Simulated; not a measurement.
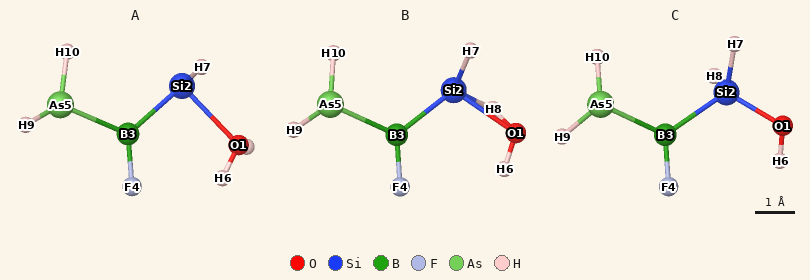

3 geometries from a converged minimum-energy path of BSiAsH$_{5}$OF, shuffled. A ball-and-stick model, seen at a tilt.

Method: RKS revPBE/def2-SVP. Run with 7 movable images; climbing image; force threshold 0.03 eV/Å; iteration limit 60; starting path through a guess of the saddle point.

Which of them lies highest in energy?

Answer. B. In order along the path, whose images run from 0 to 8: C (image 2, 0.00 eV), B (image 5, +2.70 eV), A (image 7, +1.90 eV). A hydrogen atom shifts from one atom to another. Breaking: Si2–H8 (1.50 → 1.64 at the top → 2.57 Å). Forming: O1–H8 (2.56 → 1.31 at the top → 0.98 Å).

Timing: of two timed runs behind this, the shorter took 29 s of wall time and the longer 2 min, on 2 threads of AMD EPYC 9R45 (Zen 5). The hosts were shared with other jobs. The program was a development build.
